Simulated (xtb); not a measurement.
# C2H2BFZn (SMILES C#C[BH][Zn][F]), step by step

Aim: a geometry optimisation (singlet C2H2BFZn, GFN2-xTB), then a structure relaxation (singlet CH3BNO−, GFN2-xTB), then a structure relaxation (singlet C3H5B2FNOZn−, GFN2-xTB) of C2H2BFZn and its partners. 

The results are computed with xtb 6.7.1.

## Step 1: Starting point

C2H2BFZn: 7 atoms, total charge 0, spin state singlet. As SMILES, `C#C[BH][Zn][F]`. Geometry: a GFN2-xTB relaxation, a rough one for these elements and not checked as a minimum. The run starts from this shape.

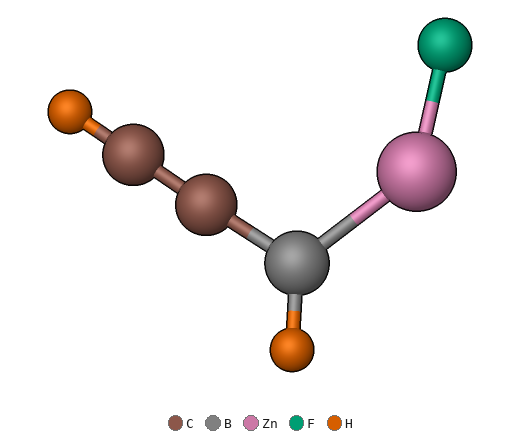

The structure, seen from a chosen angle (carbon brown, boron grey, zinc pink, fluorine teal, hydrogen orange).

## Step 2: A geometry optimisation at GFN2-xTB (ALPB woctanol) (run 1)

File .CHRG:

```
0
```

File .UHF:

```
0
```

File start.xyz:

```xyz
7
C2H2BFZn
C      0.273260     0.157360     1.830190
C      0.300290    -0.321110     0.716610
B      0.313370    -0.870380    -0.657710
Zn    -0.552370     0.422430    -1.938330
F     -1.364010     1.961670    -1.885860
H      0.250840     0.567580     2.798870
H      0.778620    -1.917550    -0.863790
```

Run with:

```console
xtb start.xyz -o tight --alpb woctanol > out.txt 2> xtb.err
```

The program printed:

```text
* xtb version 6.7.1
[...]
      * Solvation model:               ALPB
        Solvent                        woctanol
[...]
        Solvent mass                       1.3023E+02 g/mol
[...]
          :  # basis functions                  22          :
[...]
          :  # electrons                        22          :
[...]
          :  Hamiltonian                  GFN2-xTB          :
[...]
          :  net charge                          0          :
          :  unpaired electrons                  0          :
[...]
         ::                     SUMMARY                     ::
         :::::::::::::::::::::::::::::::::::::::::::::::::::::
         :: total energy             -11.772062014157 Eh    ::
         :: total w/o Gsasa/hb       -11.764374653387 Eh    ::
         :: gradient norm              0.000429187564 Eh/a0 ::
         :: HOMO-LUMO gap              2.053375158574 eV    ::
         ::.................................................::
         :: SCC energy               -11.938007639767 Eh    ::
         :: -> isotropic ES            0.104149503822 Eh    ::
         :: -> anisotropic ES         -0.001339894794 Eh    ::
         :: -> anisotropic XC          0.008024061317 Eh    ::
         :: -> dispersion             -0.003207554752 Eh    ::
         :: -> Gsolv                  -0.017714838027 Eh    ::
         ::    -> Gelec               -0.010027477257 Eh    ::
         ::    -> Gsasa               -0.009558005028 Eh    ::
         ::    -> Ghb                 -0.000641461223 Eh    ::
         ::    -> Gshift               0.002512105481 Eh    ::
[...]
          | TOTAL ENERGY              -11.772062014157 Eh   |
          | GRADIENT NORM               0.000429187564 Eh/α |
          | HOMO-LUMO GAP               2.053375158574 eV   |
           -------------------------------------------------
[...]
```

Standard error:

```text
normal termination of xtb
```

It also wrote xtbopt.xyz:

```text
7
 energy: -11.772062014157 gnorm: 0.000429187564 xtb: 6.7.1
C            0.28148478404827        0.15046777356949        1.84453227102986
C            0.30441175490898       -0.31894002258755        0.72636259839283
B            0.31880733211735       -0.86781808958183       -0.64750086418636
Zn          -0.57011273878014        0.40183128021031       -1.94591856149222
F           -1.39832544628042        1.98942187437595       -1.93084929913003
H            0.26631213092723        0.54987635211103        2.81899405564641
H            0.79742218305874       -1.90483916809738       -0.86564020026050
```

It took 0.05 s on 1 thread of Intel Xeon 6975P-C (Granite Rapids), shared host.

Steps, from the record of the run:

| step | energy from the first frame kept (eV) |
| --- | --- |
| 0 | 0.0000 |
| 1 | -0.0024 |
| 2 | 0.0005 |
| 3 | -0.0084 |
| 4 | -0.0078 |
| 5 | -0.0088 |
| 6 | -0.0088 |
| 7 | -0.0089 |
| 8 | -0.0089 |

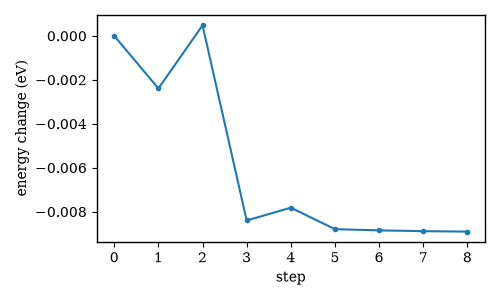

Energy along the run.

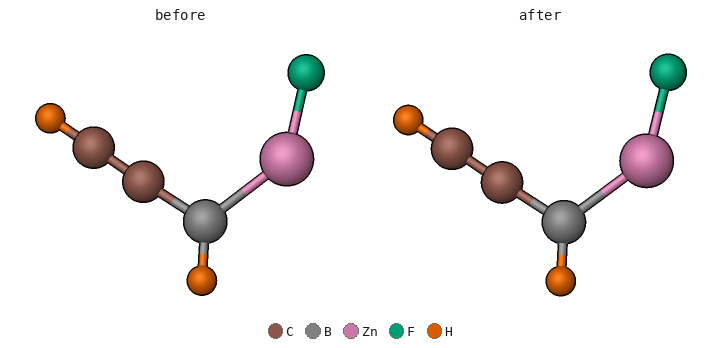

Before and after, at one scale.

After the run. Bond lengths: C1–C2 1.213 Å, C2–B3 1.480 Å, B3–Zn4 2.022 Å, Zn4–F5 1.791 Å, C1–H6 1.053 Å, B3–H7 1.163 Å. Angles: C1–C2–B3 178.9°, C2–B3–Zn4 111.0°, B3–Zn4–F5 139.0°, C2–C1–H6 179.5°, C2–B3–H7 120.6°, Zn4–B3–H7 128.4°.

## Step 3: CH3BNO−: a geometry optimisation at GFN2-xTB (ALPB woctanol) (run 2)

File xtb.inp:

```
$chrg -1
$spin 0
$end
```

File input.xyz:

```xyz
7
start
N      0.256130    -1.968150     1.239910
C      0.258440    -0.932640     0.722890
B      0.263230     0.451130    -0.031790
O     -1.104220     0.748470    -0.598100
H      1.113140     0.360450    -0.927870
H      0.550850     1.334010     0.750100
H     -1.337570     0.006720    -1.155130
```

Run with:

```console
xtb input.xyz --opt tight --gfn 2 --input xtb.inp --alpb woctanol > run.log
```

The program printed:

```text
* xtb version 6.7.1
[...]
      * Solvation model:               ALPB
        Solvent                        woctanol
[...]
        Solvent mass                       1.3023E+02 g/mol
[...]
          :  # basis functions                  19          :
[...]
          :  # electrons                        22          :
[...]
          :  Hamiltonian                  GFN2-xTB          :
[...]
          :  net charge                         -1          :
          :  unpaired electrons                  0          :
[...]
         ::                     SUMMARY                     ::
         :::::::::::::::::::::::::::::::::::::::::::::::::::::
         :: total energy             -12.175401224323 Eh    ::
         :: total w/o Gsasa/hb       -12.162504058996 Eh    ::
         :: gradient norm              0.000345842621 Eh/a0 ::
         :: HOMO-LUMO gap              4.746944856485 eV    ::
         ::.................................................::
         :: SCC energy               -12.316040018399 Eh    ::
         :: -> isotropic ES            0.198807421253 Eh    ::
         :: -> anisotropic ES          0.008446005208 Eh    ::
         :: -> anisotropic XC          0.013245482594 Eh    ::
         :: -> dispersion             -0.004437626271 Eh    ::
         :: -> Gsolv                  -0.091251639652 Eh    ::
         ::    -> Gelec               -0.078354474324 Eh    ::
         ::    -> Gsasa               -0.004950918865 Eh    ::
         ::    -> Ghb                 -0.010458351944 Eh    ::
         ::    -> Gshift               0.002512105481 Eh    ::
[...]
          | TOTAL ENERGY              -12.175401224323 Eh   |
          | GRADIENT NORM               0.000345842621 Eh/α |
          | HOMO-LUMO GAP               4.746944856485 eV   |
           -------------------------------------------------
[...]
```

Standard error:

```text
normal termination of xtb
```

It also wrote xtbopt.xyz:

```text
7
 energy: -12.175401224323 gnorm: 0.000345842621 xtb: 6.7.1
N            0.27099297075842       -1.96556157226545        1.26206042013027
C            0.26339351867089       -0.93966351770879        0.72902043638105
B            0.24309895818071        0.44035581592994       -0.03388373573388
O           -1.10420546828877        0.73627236849596       -0.57938829485465
H            1.11757323620252        0.35595796750973       -0.94262928058722
H            0.55073601259274        1.33088192534731        0.75799034600405
H           -1.34158922811650        0.04174701269130       -1.19315989133961
```

Run time: 0.05 s. Hardware: 1 thread of Intel Xeon 6975P-C (Granite Rapids), shared host.

Step by step:

| step | energy from the first frame kept (eV) |
| --- | --- |
| 0 | 0.0000 |
| 1 | -0.0055 |
| 2 | -0.0060 |
| 3 | -0.0095 |
| 4 | -0.0099 |
| 5 | -0.0101 |
| 6 | -0.0101 |
| 7 | -0.0102 |

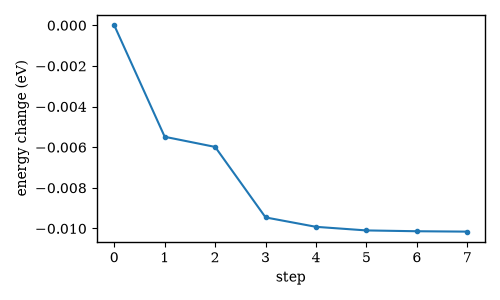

Energy along the run.

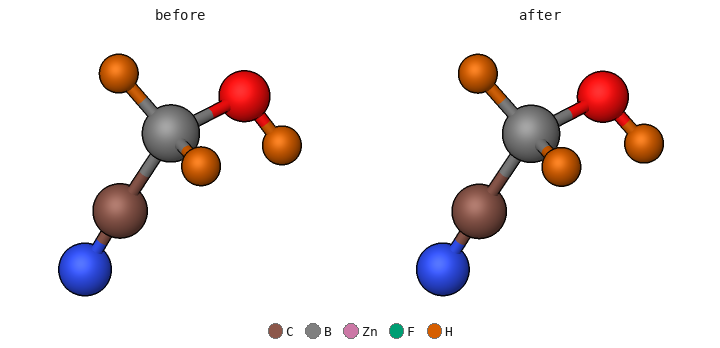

Before and after, at one scale.

After the run. Bond lengths: N1–C2 1.156 Å, C2–B3 1.577 Å, B3–O4 1.483 Å, B3–H5 1.264 Å, B3–H6 1.231 Å, O4–H7 0.957 Å. Angles: N1–C2–B3 178.5°, C2–B3–O4 111.4°, C2–B3–H5 106.3°, C2–B3–H6 108.6°, O4–B3–H5 112.2°, O4–B3–H6 108.6°, B3–O4–H7 108.4°, H5–B3–H6 109.8°.

## Step 4: C3H5B2FNOZn−: a structure relaxation at GFN2-xTB (ALPB woctanol) (run 3)

File .CHRG:

```
-1
```

.UHF is that of step 2.

File mol.xyz:

```xyz
14
C3H5B2FNOZn
C      0.27326     0.15736     1.83019
C      0.30029    -0.32111     0.71661
B      0.31337    -0.87038    -0.65771
Zn    -0.55237     0.42243    -1.93833
F     -1.36401     1.96167    -1.88586
H      0.25084     0.56758     2.79887
H      0.77862    -1.91755    -0.86379
N      6.33183    -2.51025     1.07616
C      5.28241    -2.02598     1.01463
B      3.87780    -1.31517     0.93577
O      3.66364    -0.71951    -0.43477
H      3.87570    -0.44138     1.81327
H      3.00250    -2.13206     1.13601
H      4.40172    -0.13322    -0.59735
```

Run with:

```console
xtb mol.xyz --alpb woctanol -o tight > out.txt 2> xtb.err
```

The program printed:

```text
* xtb version 6.7.1
[...]
      * Solvation model:               ALPB
        Solvent                        woctanol
[...]
        Solvent mass                       1.3023E+02 g/mol
[...]
          :  # basis functions                  41          :
[...]
          :  # electrons                        44          :
[...]
          :  Hamiltonian                  GFN2-xTB          :
[...]
          :  net charge                         -1          :
          :  unpaired electrons                  0          :
[...]
         ::                     SUMMARY                     ::
         :::::::::::::::::::::::::::::::::::::::::::::::::::::
         :: total energy             -24.032140733390 Eh    ::
         :: total w/o Gsasa/hb       -24.014562224881 Eh    ::
         :: gradient norm              0.000515569559 Eh/a0 ::
         :: HOMO-LUMO gap              3.381820085630 eV    ::
         ::.................................................::
         :: SCC energy               -24.340114336771 Eh    ::
         :: -> isotropic ES            0.249292129174 Eh    ::
         :: -> anisotropic ES          0.008347991125 Eh    ::
         :: -> anisotropic XC          0.022095895205 Eh    ::
         :: -> dispersion             -0.011600573068 Eh    ::
         :: -> Gsolv                  -0.084202981226 Eh    ::
         ::    -> Gelec               -0.066624472716 Eh    ::
         ::    -> Gsasa               -0.013477737378 Eh    ::
         ::    -> Ghb                 -0.006612876614 Eh    ::
         ::    -> Gshift               0.002512105481 Eh    ::
[...]
          | TOTAL ENERGY              -24.032140733390 Eh   |
          | GRADIENT NORM               0.000515569559 Eh/α |
          | HOMO-LUMO GAP               3.381820085630 eV   |
           -------------------------------------------------
[...]
```

Standard error:

```text
normal termination of xtb
```

Wall time 0.55 s (1 thread of Intel Xeon 6975P-C (Granite Rapids), shared host).

Step by step:

| step | energy from the first frame kept (eV) |
| --- | --- |
| 0 | 0.0000 |
| 3 | -0.0312 |
| 6 | -0.1835 |
| 9 | -0.7929 |
| 12 | -1.0838 |
| 15 | -1.5580 |
| 18 | -1.5324 |
| 21 | -1.6712 |
| 24 | -1.7464 |
| 27 | -1.7930 |
| 30 | -1.8677 |
| 33 | -1.9195 |
| 36 | -1.9908 |
| 39 | -2.0711 |
| 42 | -2.1295 |
| 45 | -2.1835 |
| 48 | -2.2072 |
| 51 | -2.2171 |
| 54 | -2.2211 |
| 57 | -2.2239 |
| 60 | -2.2245 |
| 63 | -2.2249 |
| 66 | -2.2251 |
| 69 | -2.2251 |
| 70 | -2.2251 |

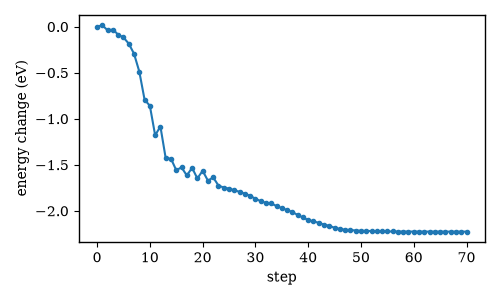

Energy along the run.

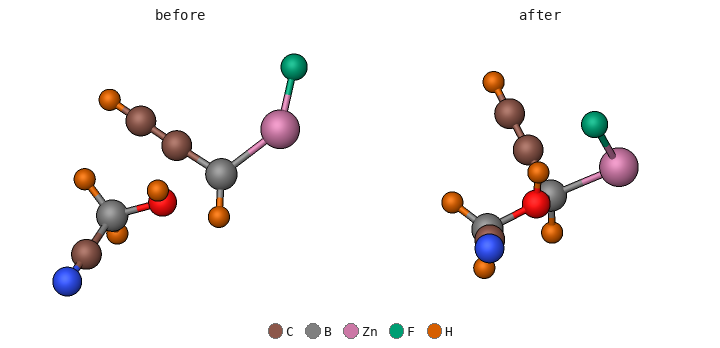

Before and after, at one scale.

After the run. Bond lengths: C1–C2 1.205 Å, C2–B3 1.536 Å, B3–Zn4 2.078 Å, Zn4–F5 2.071 Å, N8–C9 1.153 Å, C9–B10 1.563 Å, B3–O11 1.484 Å, B10–O11 1.546 Å, C1–H6 1.052 Å, B3–H7 1.186 Å, B10–H12 1.218 Å, B10–H13 1.206 Å, O11–H14 0.965 Å. Some angles: C1–C2–B3 177.5°, C2–B3–Zn4 100.0°, C2–B3–O11 115.6°, Zn4–B3–O11 92.1°, B3–Zn4–F5 97.6°, N8–C9–B10 177.0°, C9–B10–O11 108.0°, B3–O11–B10 123.3°, C2–C1–H6 179.2°, C2–B3–H7 117.4°.

## Step 5: Outcome

| quantity | value |
| --- | --- |
| run 1, GFN2-xTB: total energy at the end | -11.77206 Eh |
| run 1, GFN2-xTB: dipole moment | 5.34 D |
| run 1, GFN2-xTB: HOMO energy | -10.78 eV |
| run 1, GFN2-xTB: LUMO energy | -8.72 eV |
| run 1, GFN2-xTB: HOMO–LUMO gap | 2.05 eV |
| run 1, GFN2-xTB: dispersion energy | -8.42 kJ/mol |
| run 1, GFN2-xTB: solvent term in the energy | -46.5 kJ/mol |
| run 1, GFN2-xTB: mean polarisability (D4 model) | 56.5 bohr³ |
| CH3BNO−: total energy at the end | -12.17540 Eh |
| CH3BNO−: HOMO energy | -8.96 eV |
| CH3BNO−: LUMO energy | -4.22 eV |
| CH3BNO−: HOMO–LUMO gap | 4.75 eV |
| CH3BNO−: dispersion energy | -11.65 kJ/mol |
| CH3BNO−: solvent term in the energy | -239.6 kJ/mol |
| CH3BNO−: mean polarisability (D4 model) | 46.1 bohr³ |
| C3H5B2FNOZn−: total energy at the end | -24.03214 Eh |
| C3H5B2FNOZn−: HOMO energy | -8.62 eV |
| C3H5B2FNOZn−: LUMO energy | -5.24 eV |
| C3H5B2FNOZn−: HOMO–LUMO gap | 3.38 eV |
| C3H5B2FNOZn−: dispersion energy | -30.46 kJ/mol |
| C3H5B2FNOZn−: solvent term in the energy | -221.1 kJ/mol |
| C3H5B2FNOZn−: mean polarisability (D4 model) | 99.6 bohr³ |

In words: The optimisation (run 1, GFN2-xTB) took 9 steps and changed the energy by -0.009 eV. The optimisation (CH3BNO−) took 8 steps and changed the energy by -0.010 eV. The optimisation (C3H5B2FNOZn−) took 71 steps and changed the energy by -2.225 eV. Bonds broke or formed on the way.
